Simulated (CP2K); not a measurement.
# GFN2-xTB run of C2H6Al (SMILES C[CH2][AlH])

Aim: the vertical electron affinity of C2H6Al at GFN2-xTB, from 2 runs. 

Program for the calculation: CP2K 2026.2.

1 further run of the same task is left out (set aside as unsound or not needed).

## Step 1: The molecule

The species is C2H6Al (9 atoms), meant as a doublet with charge 0. SMILES: `C[CH2][AlH]`. The shape comes from GFN2-xTB, which is rough for such elements, and wasn't checked as a minimum. This is one conformer, not always the lowest.

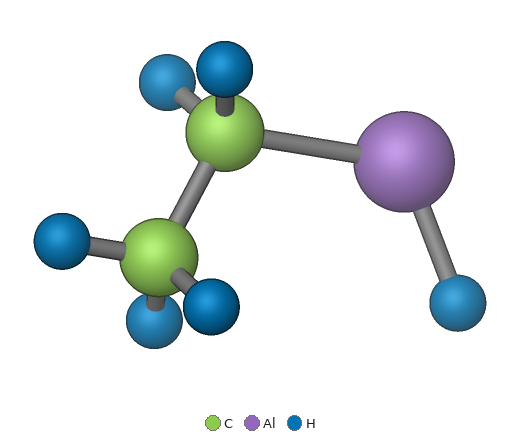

The structure, seen from a chosen angle (carbon green, aluminium purple, hydrogen blue).

## Step 2: A single-point energy at GFN2-xTB

File molecule.xyz:

```xyz
9

C     -0.491820     0.612280    -0.552800
C      0.660040    -0.365940    -0.276700
Al     0.554230    -1.141910     1.592580
H     -1.453400     0.112940    -0.439500
H     -0.435220     1.021010    -1.562730
H     -0.467360     1.441380     0.154050
H      0.638650    -1.163920    -1.035910
H      1.616800     0.156510    -0.437020
H     -0.621910    -0.672340     2.558040
```

File run.inp:

```
&GLOBAL
  PROJECT run
  RUN_TYPE ENERGY
  PRINT_LEVEL MEDIUM
&END GLOBAL

&FORCE_EVAL
  METHOD Quickstep
  &DFT
    CHARGE 0
    MULTIPLICITY 2
    SPIN_POLARIZED T
    ! Quickstep
    &QS
      METHOD XTB
      EPS_DEFAULT 1.0E-10
      &XTB
        GFN_TYPE TBLITE
        &TBLITE
          METHOD GFN2
        &END TBLITE
        CHECK_ATOMIC_CHARGES F
      &END XTB
    &END QS
    ! no periodic images
    &POISSON
      PERIODIC NONE
      POISSON_SOLVER ANALYTIC
    &END POISSON
    ! self-consistent field
    &SCF
      SCF_GUESS ATOMIC
      EPS_SCF 1.0E-07
      MAX_SCF 150
      ADDED_MOS 2
      &DIAGONALIZATION
        ALGORITHM STANDARD
      &END DIAGONALIZATION
      &MIXING
        METHOD DIRECT_P_MIXING
        ALPHA 0.4
      &END MIXING
      &SMEAR ON
        METHOD FERMI_DIRAC
        ELECTRONIC_TEMPERATURE [K] 300
      &END SMEAR
    &END SCF
    ! extra output
    &PRINT
      &MOMENTS
        PERIODIC F
        REFERENCE COM
        MAX_MOMENT 1
      &END MOMENTS
      &MO ON
        ENERGIES T
        OCCUPATION_NUMBERS T
        NDIGITS 6
        &EACH
          QS_SCF 0
        &END EACH
        ADD_LAST NUMERIC
      &END MO
      &HIRSHFELD OFF
      &END HIRSHFELD
    &END PRINT
  &END DFT
  &SUBSYS
    &CELL
      ABC [angstrom] 15.1 14.6 16.1
      PERIODIC NONE
    &END CELL
    &TOPOLOGY
      COORD_FILE_NAME molecule.xyz
      COORD_FILE_FORMAT XYZ
      &CENTER_COORDINATES
      &END CENTER_COORDINATES
    &END TOPOLOGY
  &END SUBSYS
&END FORCE_EVAL
```

Started as:

```
$ OMP_NUM_THREADS=1 cp2k.psmp -i run.inp > run.out 2>&1
```

Log (excerpt; [...] marks lines left out):

```text
CP2K| version string:                                       CP2K version 2026.2
[...]
 GLOBAL| Method name                                                        CP2K
[...]
 GLOBAL| Run type                                                         ENERGY
[...]
                             - Atoms:                                          9
[...]
                             - Spherical basis functions:                     23
[...]
 Number of electrons:                                                          9
[...]
  *** SCF run converged in    19 steps ***
[...]
  Fermi energy:                                                -0.28988860648090
[...]
 TB_DIPOLE| Moment [Debye]          1.06200404      -0.70437314      -0.26177139
 TB_DIPOLE| Derivative [a.u.]       0.00000000       0.00000000       0.00000000
[...]
 ENERGY| Total FORCE_EVAL ( QS ) energy [hartree]             -8.317494558107439
[...]
```

It took 0.26 s on 1 thread of Arm Neoverse V2, shared host.

## Step 3: The singlet anion at the same level

molecule.xyz is that of step 2.

File calc.inp:

```
&GLOBAL
  PROJECT_NAME calc
  RUN_TYPE ENERGY
  PRINT_LEVEL MEDIUM
&END GLOBAL
&FORCE_EVAL
  METHOD QUICKSTEP
  &DFT
    CHARGE -1
    MULTIPLICITY 1
    &QS
      METHOD XTB
      EPS_DEFAULT 1.0E-10
      &XTB
        GFN_TYPE TBLITE
        &TBLITE
          METHOD GFN2
        &END TBLITE
        CHECK_ATOMIC_CHARGES F
      &END XTB
    &END QS
    &POISSON
      PERIODIC NONE
      POISSON_SOLVER ANALYTIC
    &END POISSON
    &SCF
      SCF_GUESS ATOMIC
      EPS_SCF 1.0E-07
      MAX_SCF 150
      ADDED_MOS 4
      &DIAGONALIZATION
        ALGORITHM STANDARD
      &END DIAGONALIZATION
      &MIXING
        METHOD DIRECT_P_MIXING
        ALPHA 0.4
      &END MIXING
      &SMEAR ON
        METHOD FERMI_DIRAC
        ELECTRONIC_TEMPERATURE [K] 300
      &END SMEAR
    &END SCF
    &PRINT
      &MOMENTS
        PERIODIC F
        REFERENCE COM
        MAX_MOMENT 1
      &END MOMENTS
      &MO ON
        ENERGIES T
        OCCUPATION_NUMBERS T
        NDIGITS 6
        &EACH
          QS_SCF 0
        &END EACH
        ADD_LAST NUMERIC
      &END MO
      &HIRSHFELD OFF
      &END HIRSHFELD
    &END PRINT
  &END DFT
  &SUBSYS
    &CELL
      ABC [angstrom] 15.1 14.6 16.1
      PERIODIC NONE
    &END CELL
    &TOPOLOGY
      COORD_FILE_NAME molecule.xyz
      COORD_FILE_FORMAT XYZ
      &CENTER_COORDINATES
      &END CENTER_COORDINATES
    &END TOPOLOGY
  &END SUBSYS
&END FORCE_EVAL
```

Started as:

```
$ OMP_NUM_THREADS=1 cp2k.psmp calc.inp > calc.out
```

Log (excerpt; [...] marks lines left out):

```text
CP2K| version string:                                       CP2K version 2026.2
[...]
 GLOBAL| Method name                                                        CP2K
[...]
 GLOBAL| Run type                                                         ENERGY
[...]
                             - Atoms:                                          9
[...]
                             - Spherical basis functions:                     23
[...]
 Number of electrons:                                                         18
[...]
  *** SCF run converged in    23 steps ***
[...]
  Fermi energy:                                                 0.01997125014142
[...]
 TB_DIPOLE| Moment [Debye]          1.24275065      -0.07797504      -2.00917506
 TB_DIPOLE| Derivative [a.u.]       0.00000000       0.00000000       0.00000000
[...]
 ENERGY| Total FORCE_EVAL ( QS ) energy [hartree]             -8.458401108600363
[...]
```

It took 0.24 s on 1 thread of Arm Neoverse V2, shared host.

## Step 4: What came out

At GFN2-xTB:

| quantity | value |
| --- | --- |
| doublet C2H6Al: total energy | -8.31749 Eh |
| doublet C2H6Al: dipole moment (from atomic charges alone) | 1.30 D |
| doublet C2H6Al: HOMO energy (highest over α and β) | -8.14 eV |
| doublet C2H6Al: LUMO energy (lowest over α and β) | -7.64 eV |
| singlet anion: total energy | -8.45840 Eh |
| singlet anion: HOMO energy | -0.07 eV |
| singlet anion: LUMO energy | 1.16 eV |
| singlet anion: HOMO–LUMO gap | 1.23 eV |
| vertical electron affinity (to the singlet anion) | 3.834 eV |

**Reading.** At fixed nuclei the extra electron is bound by 3.83 eV (370 kJ/mol). A minimal valence basis can't be trusted even for the sign of an electron affinity. No empirical shift is applied, and without it xTB methods put this difference several eV too high. The dipole (doublet C2H6Al) comes from point charges on the atoms alone, without atomic dipoles, so it is partial.
